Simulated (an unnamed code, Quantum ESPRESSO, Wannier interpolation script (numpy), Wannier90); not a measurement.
# 1T OsCl2 monolayer: Hall conductivities by two programs, part 2 of 2

The same cell of 1T OsCl2 monolayer goes through two programs. Which numbers are robust?

unnamed code, and Quantum ESPRESSO with Wannier90; PBE, plane waves, spinors with spin–orbit coupling; Wannier interpolation.

So far. Step 7 (Sums over the zone): On the meshes from coarse to fine the spin Hall component z:xy at 100 K reads -0.047, -0.047 and -0.047 (hbar/e) e²/h. The value is small. Step 8 (SCF on spinors, Quantum ESPRESSO): The moments are lost.

## 9. Non-self-consistent run

Level of this step: PBE plane-wave DFT on spinors with spin-orbit coupling, PseudoDojo norm-conserving fully relativistic potentials (Quantum ESPRESSO).

This interface needs every point of a uniform mesh, without symmetry, and many empty states for the outer window.

nscf.in

```
&control
  calculation = 'nscf', prefix = 'w', outdir = './tmp', pseudo_dir = './pseudo', verbosity = 'low'
/
&system
  ibrav = 0, nat = 3, ntyp = 2
  ecutwfc = 63
  occupations = 'smearing', smearing = 'fd', degauss = 0.003675
  nbnd = 102
  noncolin = .true., lspinorb = .true.
  starting_magnetization(1) = 0.188, angle1(1) = 0.0000, angle2(1) = 0.0000
  nosym = .true., noinv = .true.
/
&electrons
  conv_thr = 1e-09, mixing_beta = 0.2, mixing_mode = 'local-TF', electron_maxstep = 100, diago_full_acc = .true.
/
CELL_PARAMETERS angstrom
 3.65156447 0.00000000 0.00000000
 -1.82578223 3.16234759 0.00000000
 0.00000000 0.00000000 15.84000000
ATOMIC_SPECIES
 Os 1.0 Os.upf
 Cl 1.0 Cl.upf
ATOMIC_POSITIONS crystal
 Os 0.00000000 0.00000000 0.50000000
 Cl 0.33333333 0.66666667 0.57352539
 Cl 0.66666667 0.33333333 0.42647461
K_POINTS crystal
16
 0.0000000000 0.0000000000 0.0000000000 0.06250000
 0.0000000000 0.2500000000 0.0000000000 0.06250000
 0.0000000000 0.5000000000 0.0000000000 0.06250000
 ... (the rest of the uniform mesh)
```

Command:

```bash
$ OMP_NUM_THREADS=1 mpirun -n 4 pw.x -nk 4 -in nscf.in > nscf.out
```

The program printed:

```text
[excerpt: banner, timings and solver notes left out]
[banner, memory and clock lines left out]
     bravais-lattice index     =            0
     lattice parameter (alat)  =       6.9005  a.u.
     unit-cell volume          =    1234.3558 (a.u.)^3
     number of atoms/cell      =            3
     number of atomic types    =            2
     number of electrons       =        30.00
     number of Kohn-Sham states=          102
     kinetic-energy cutoff     =      63.0000  Ry
     charge density cutoff     =     252.0000  Ry
[...]
12.3034  12.3034  12.3320  12.3321  12.6838  12.6838  12.7687  12.7687
    13.7920  13.7920  14.0117  14.0118  14.3082  14.3082  14.7591  14.7591
    15.1600  15.1601  15.6059  15.6060  16.0476  16.0476  16.2226  16.2227
    16.5629  16.5630  17.6069  17.6069  18.5551  18.5551  18.7110  18.7110
    19.0674  19.0674  19.5517  19.5517  20.0472  20.0472
     the Fermi energy is     0.9524 ev
     (compare with:     0.9792 eV, computed in scf)
     XML data file, pseudopotentials, collected wavefunctions
```

## 10. The interface to Wannier90

Overlaps between neighbouring points give spreads and the position operator; the spin matrices serve the spin current.

pw2wan.in

```
&inputpp
  outdir = './tmp', prefix = 'w', seedname = 'w'
  write_mmn = .true., write_amn = .true., write_spn = .true., spn_formatted = .true.
/
```

Command:

```bash
$ OMP_NUM_THREADS=1 mpirun -n 4 pw2wannier90.x -in pw2wan.in > pw2wannier90.out
```

The program printed:

```text
[excerpt: banner, timings and solver notes left out]
[banner, memory and clock lines left out]
     Reading nscf_save data
     ./tmp/w.save/
     IMPORTANT: XC functional enforced from input :
     Exchange-correlation= PBE
                           (   1   4   3   4   0   0   0)
     Any further DFT definition will be discarded
     Please, verify this is what you really want
     Reading collected, re-writing distributed wavefunctions
      Spin CASE ( non-collinear )
  Wannier mode is: standalone
  -----------------
  *** Reading nnkp
  -----------------
[...]
0.000000    0.000000    2.168933  2  1  1    1.000000
[... cut ...]
  *** Compute  A projections
  Number of local k points =       16
  AMN calculated
  ---------------
  *** Compute  M
  ---------------
  Number of local k points =       16
  MMN calculated
  ------------------
  *** Compute  Spin
  ------------------
  Number of local k points =       16
  SPIN calculated
  *** Orbital terms are not computed
  *** SHC terms are not computed
  ----------------
  *** Write bands
  ----------------
  *** Plot info is not printed
  *** Parity info is not printed
  ------------
  *** Stop pp
  ------------
     Internal routines:
     Internal routines:
```

## 11. Wannier90

The subspace is chosen for smoothness across the zone with the frozen states kept; with no localisation steps the functions are the projections of the trial orbitals on that subspace.

w.win

```
num_wann = 28
num_bands = 94
exclude_bands = 1-8
dis_win_max = 18.93
dis_froz_max = 3.23
dis_num_iter = 40
dis_conv_tol = 1e-7
dis_mix_ratio = 0.8
num_iter = 0
conv_tol = 1e-6
conv_window = 4
num_print_cycles = 50
guiding_centres = true
spinors = true
spn_formatted = true
write_u_matrices = true
begin projections
f=0.000000,0.000000,0.500000:s;d
f=0.333333,0.666667,0.573525:s;p
f=0.666667,0.333333,0.426475:s;p
end projections
begin unit_cell_cart
ang
 3.65156447 0.00000000 0.00000000
 -1.82578223 3.16234759 0.00000000
 0.00000000 0.00000000 15.84000000
end unit_cell_cart
begin atoms_frac
Os 0.00000000 0.00000000 0.50000000
Cl 0.33333333 0.66666667 0.57352539
Cl 0.66666667 0.33333333 0.42647461
end atoms_frac
mp_grid = 4 4 1
begin kpoints
 0.0000000000 0.0000000000 0.0000000000
 0.0000000000 0.2500000000 0.0000000000
 0.0000000000 0.5000000000 0.0000000000
 ... (the rest of the uniform mesh)
end kpoints
```

Command:

```bash
$ OMP_NUM_THREADS=1 mpirun -n 4 wannier90.x w > wannier90.out
```

The program printed:

```text
[excerpt: banners, tables of k-points and intermediate centres left out]
                                    SYSTEM
                                    ------
                              Lattice Vectors (Ang)
                    a_1     3.651564   0.000000   0.000000
                    a_2    -1.825782   3.162348   0.000000
                    a_3     0.000000   0.000000  15.840000
                   Unit Cell Volume:     182.91266  (Ang^3)
                        Reciprocal-Space Vectors (Ang^-1)
                    b_1     1.720683   0.993437  -0.000000
[...]
 All done: wannier90 exiting
```

Read from the output:

* gauge-invariant spread: 28.64 Å²
* diagonal spread: 0.007282 Å²
* off-diagonal spread: 7.487 Å²
* total spread: 36.14 Å²

Interpolated by postw90 (geninterp) along a path through the zone, the model misses the run's bands near the Fermi energy by 18 meV r.m.s. (99 meV at most).

## 12. Berry-phase sums

The same sums are made on Wannier90's model.

A script takes Wannier90's subspace and gauge as they are, with no iterations of its own, and reads the exact spin matrices. Pairs of states closer than 0.02 eV are damped in the spin and orbital sums (the key broadening serves the optics alone). Meshes are rounded to multiples of the Wannier mesh, and the results are averaged over the point group, which imposes its zeros and equalities. The cell holds 15.8 Å along the normal, vacuum included. Logs give S/cm of that cell; tables and results give the sheet's conductance, and components with a current or field along the normal have no meaning. The axis is that of the majority spin, which the programs print as a positive magnetization.

berry.in

```
seed = w
model = wannier90
reduce_mesh = true
fermi_energy = 0.97370
temperature = 100
threads = 4
meshes = 52 52 1  112 112 1  164 164 1
outer_window = -18.15 18.93
frozen_window = -18.15 3.23
broadening = 0.1
```

Command:

```bash
$ python berry.py berry.in
```

The program printed:

```text
Wannier interpolation of Berry-phase quantities

 bands 94, functions 28, k-points 16 (4 4 1), neighbours 8
 states in the outer window: 74 to 92; frozen: 26 to 26
 subspace: Omega_I = 28.6412 A^2 [...]; least singular value of the projections 3.34e-01; [...]; share on the trial orbitals 0.9763
 total spread 36.1353 A^2
   n      centre (A)                     spread (A^2)
   1    0.0000    0.0000    7.9201     2.3021
   2    0.0000    0.0000    7.9201     2.3021
   3    0.0000    0.0000    7.9200     1.2680
   4    0.0000    0.0000    7.9200     1.2680
   5    0.0000    0.0000    7.9200     1.2977
   6    0.0000    0.0000    7.9200     1.2977
[...]
sums are averaged over 24 operations of the point group (12 with time reversal)
 model ready after 1 s

 anomalous Hall conductivity at the Fermi level (S/cm)
   mesh            T = 0: yz          zx          xy    |  T: yz          zx          xy       seconds   points summed
   52   52    1          0.0         0.0         0.0  |         0.0         0.0         0.0       1.1      2704
  112  112    1          0.0         0.0         0.0  |         0.0         0.0         0.0       0.6      1280
  164  164    1          0.0         0.0         0.0  |         0.0         0.0         0.0       1.1      2576
 mesh 52 52 1: spin Hall z:xy x:yz y:zx     -11.9     -11.6     -11.6; orbital     -26.6     -35.8     -34.4; Nernst   0.000   0.000   0.000
 mesh 112 112 1: spin Hall z:xy x:yz y:zx     -11.9     -11.6     -11.6; orbital     -26.6     -35.8     -34.4; Nernst   0.000   0.000   0.000
 mesh 164 164 1: spin Hall z:xy x:yz y:zx     -11.9     -11.6     -11.6; orbital     -26.6     -35.8     -34.4; Nernst   0.000   0.000   0.000
 largest part removed by the averaging on the shifted mesh 52 52 1 (noise of model and mesh): ahc 0, shc 0, ohc 0

 at the Fermi level, T = 100 K: states below 22.000, density of states 0.000 /eV a cell
[...]
plasma energies xx yy zz (eV):    0.000    0.000    0.000
[...]
spin Hall conductivity ((hbar/e) S/cm); rows current, columns field
   x         0.6        0.0        0.0
             0.0       -0.6      -11.6
             0.0       11.6        0.0
   y         0.0       -0.6       11.6
            -0.6        0.0        0.0
           -11.6        0.0        0.0
   z         0.0      -11.9        0.0
            11.9        0.0        0.0
             0.0        0.0        0.0
 orbital (atom-centred) Hall conductivity ((hbar/e) S/cm); rows current, columns field
   x        26.8        0.0        0.0
             0.0      -26.8      -35.8
             0.0       34.4        0.0
   y         0.0      -26.8       35.8
           -26.8        0.0        0.0
           -34.4        0.0        0.0
   z         0.0      -26.6        0.0
            26.6        0.0        0.0
             0.0        0.0        0.0
[...]
done after 3 s
```

Wall time 3.9 s (4 threads); peak memory 0.14 GiB.

The model follows the run's bands within 2.21 eV of the Fermi energy to 18 meV r.m.s. and 99 meV at worst, inside the 50 and 400 meV that were set as limits.

On the meshes from coarse to fine the spin Hall component z:xy at 100 K reads -0.049, -0.049 and -0.049 (hbar/e) e²/h. The value is small.

## 13. Side by side

Potentials: norm-conserving in the unnamed code, norm-conserving in Quantum ESPRESSO (the same PseudoDojo files). Cutoffs 810 and 857.2 eV, self-consistent meshes 7×7×1 and 7×7×1, smearing 0.05 and 0.05 eV.

```csv
quantity,unnamed code,Quantum ESPRESSO
spin Hall conductivity ((hbar/e) e²/h),-0.047,-0.049
"miss along the path near the Fermi energy, r.m.s. (eV)",0.01741,0.0182
```

The runs together. Table of spin Hall conductivity by shift of the Fermi energy, zero at the neutral filling; values in (hbar/e) e²/h:

```csv
shift of the Fermi energy (eV),unnamed code,Quantum ESPRESSO
-1.4,-0.687,-0.693
-1.2,-0.684,-0.683
-1.0,-0.642,-0.618
-0.8,-0.232,-0.209
-0.6,-0.0470,-0.049
-0.4,-0.047,-0.049
-0.2,-0.047,-0.049
0.0,-0.047,-0.049
0.2,-0.047,-0.049
0.4,-0.047,-0.049
0.6,-0.047,-0.0490
0.8,-0.002,0.089
1.0,0.57,0.353
1.2,-0.162,-0.175
1.4,0,-0.0400
```

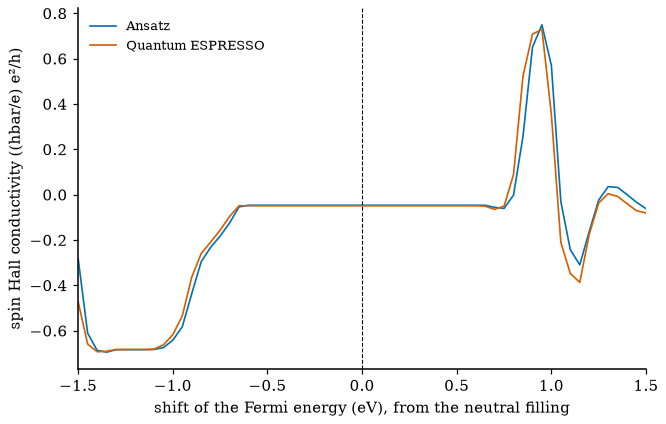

Spin Hall conductivity, plotted against shift of the Fermi energy.

## 14. Results

```
spin Hall conductivity, unnamed           : -0.047 (hbar/e) e²/h
spin Hall conductivity, Quantum ESPRESSO  : -0.049 (hbar/e) e²/h
direct gap between filled and empty bands : open
Chern numbers of the planes               : 0
```

At the Fermi energy the spin Hall values are small in both programs, -0.047 and -0.049. All planes carry Chern number 0, so the filled bands give no quantised Hall current. Both models are summed by one script on like meshes, so this tests the states and the Wannier functions, not the sum. The spin operators differ too: projected for the unnamed code, exact for Quantum ESPRESSO. The orbital Hall values in the logs, -0.109 and -0.109, use the same shells but different trial orbitals. Only the intrinsic part is computed; wherever there are carriers, scattering adds side-jump and skew parts of either sign. The typed moments were lost or fell under 0.15 μB, so the values are those of a state taken as non-magnetic.

[Logs and program files are shortened in this print: banners, set-up blocks, solver, clock and traceback lines can be left out without a mark of their own.]

[Logs are printed without paths, hosts, clocks, repeated set-up lines and the standing remarks that a program may print on its own settings, such as how far it seeks lower states.]

[Hosts, paths, dates, database ids (printed as entryN), source tags and the programs' standing remarks are cut or masked in the printed files.]

[Where a cell is said to come from a database of computed structures, the database is the Materials Project.]

[Lattice constants of own cells that a recipe calls measured were typed without a cited source.]

[This study's Quantum ESPRESSO runs used version 7.5.]
